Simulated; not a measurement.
# AlH4NO2 (SMILES [NH2][Al]([OH])[OH]): what the fields show

Input file:

```
crystal:
  periodic: [false, false, false]
  atoms:
    - { symbol: "N", position_ang: [-0.2981, 1.5357, 0.1738] }
    - { symbol: Al, position_ang: [0.1397, -0.2007, -0.3354] }
    - { symbol: O, position_ang: [1.8403, -0.5704, -0.8313] }
    - { symbol: O, position_ang: [-1.0399, -1.5225, -0.3225] }
    - { symbol: H, position_ang: [-1.1213, 1.8613, -0.4917] }
    - { symbol: H, position_ang: [-0.7456, 1.5414, 1.1243] }
    - { symbol: H, position_ang: [2.346, -0.814, 0.0361] }
    - { symbol: H, position_ang: [-1.029, -1.8879, 0.591] }
basis:
  gaussian: { orbitals: def2-SVPD }
hamiltonian:
  xc: b3lyp
  dispersion: d4
relax:
  f_tol: 0.015
  max_steps: 40
output:
  orbitals: {}
```

Command:

```sh
dft run input.yaml --threads 2 --pin off --max-ram 3072MiB --backend cpu --events-out ev --progress --plain --runs-dir out
```

The fields are those of the run's last geometry, not of the input's.

Theory: RKS B3LYP-D4/def2-SVPD.

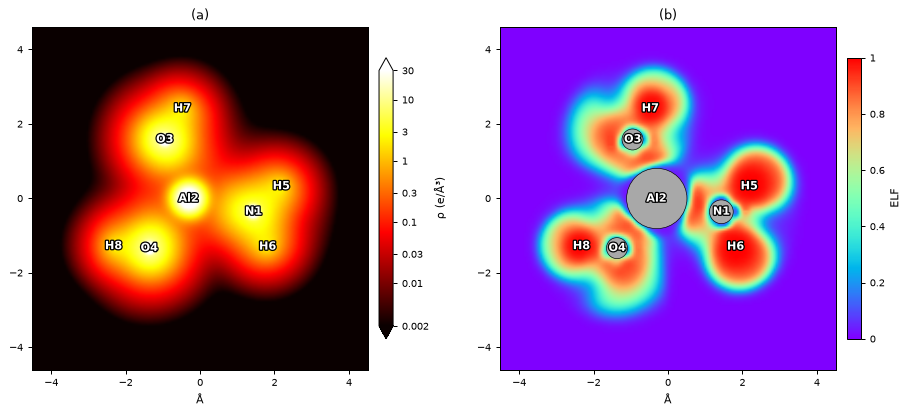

Figure 1. (a) total electron density; (b) ELF on the molecular plane. Grey discs cover the atomic cores in the ELF map.

Question: Describe what can be read from this map.

Answer: Atoms in the plane: N, Al, O and H.
Al–O (1.71 Å): ρ is about 0.83 e/Å³ halfway; the ELF peaks at about 0.85 in the valence shell of O, 0.6 Å from its nucleus, and is about 0.40 at the midpoint.
Al–N (1.77 Å): the density is about 0.85 e/Å³ at the midpoint; the ELF peaks at about 0.90 in the valence shell of N, 0.6 Å from its nucleus, and is about 0.55 at the midpoint.
O–H (0.96 Å): ρ at the midpoint is about 3.7 e/Å³; the ELF climbs to about 1 towards the hydrogen, as it does in any bond to H; a covalent bond by its length.
N–H (1.01 Å): ρ is about 2.8 e/Å³ halfway; the ELF climbs to about 1 towards the hydrogen (a covalent bond by its length).
The ELF also peaks beside O4 and O3, away from the bonds: lone-pair regions.

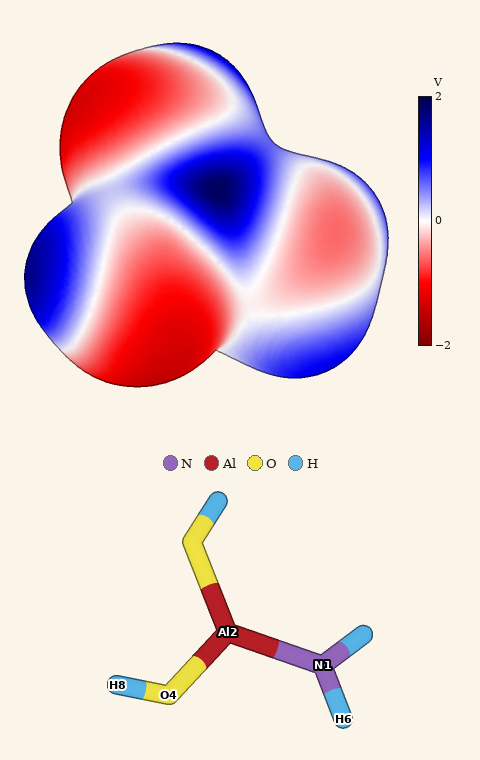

Figure 2. The molecular electrostatic potential painted on the density surface at 0.001 e/bohr³, seen at a tilt; the colour scale runs from red (negative) to blue (positive). The bare structure is drawn below in the same view.

Question: Which sites attract a positive test charge, and which a negative one?

Answer: A positive charge is drawn to the negative regions and a negative charge to the positive ones. The most negative region (about −1.4 V, or −32 kcal/mol for a unit charge) lies over O4, the most positive (about +1.8 V, or +42 kcal/mol for a unit charge) over Al2 and H7. O4 is a likely acceptor of a hydrogen bond.

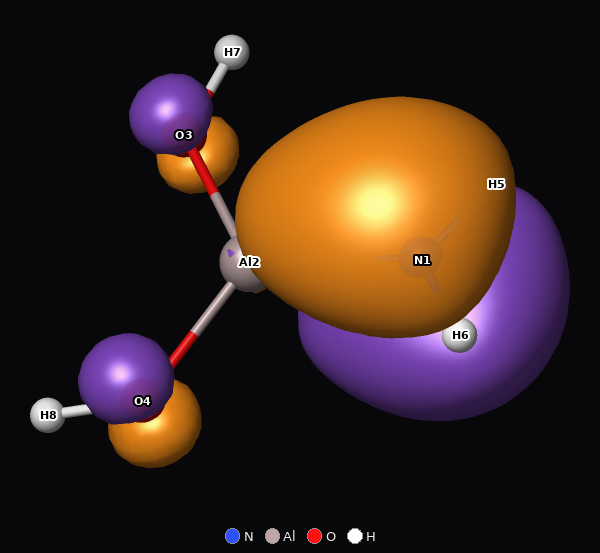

Figure 3. One frontier orbital at ±0.1 Å⁻³ᐟ² (orange and purple are the two phases), seen at a tilt.

Question: Which orbital is it: HOMO or LUMO?

Answer: The HOMO, at −7.22 eV. Its weight (Hirshfeld) is mainly on N1 (about 70 %); it changes sign across the molecular plane (π type).

Run time: the B3LYP-D4/def2-SVPD relaxation behind this (8 atoms in its input) needed 36 s of wall time on 2 threads of Intel Xeon Platinum 8259CL (Skylake/Cascade Lake), with a peak memory of 0.25 GiB. The host was shared with other jobs. The program was a development build.
